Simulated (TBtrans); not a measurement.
# Conductance against thickness: layers of CaO(001) between Nb(100) leads

Runs of layers of CaO(001) between Nb(100) leads, by PBE in SIESTA and TBtrans, DZP basis; each point is a run of its own. Both spins are treated alike. The vertical scale is logarithmic.

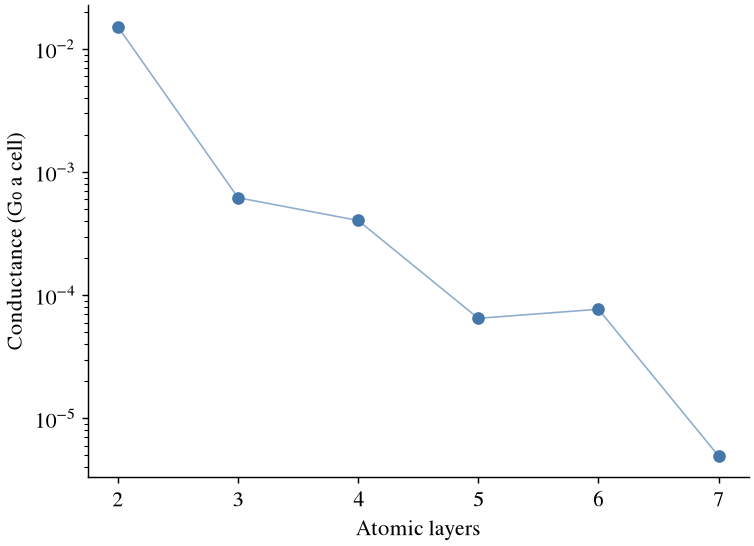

With two layers the conductance is 0.0151 G₀ a cell, with seven it is 4.96 × 10⁻⁶.

Values given without a source come from calculations.

Measured cost of this study's runs, whether or not they are used above (TBtrans, transmission, PBE, k-mesh 8×8×2, basis DZP, transverse mesh 16×16), all on 4 MPI ranks of Arm Neoverse V1, shared host:

| formula | atoms | wall time |
| --- | --- | --- |
| CaNb6O | 16 | 92 s |
| Ca3Nb13O3 | 19 | 93 s |
| CaNb3O | 20 | 95 s |
| Ca5Nb13O5 | 23 | 99 s |
| CaNb2O | 24 | 100 s |
| Ca7Nb13O7 | 27 | 1.7 min |

Each time is that of one step. Some steps read the files of earlier runs, which need not all be listed here.
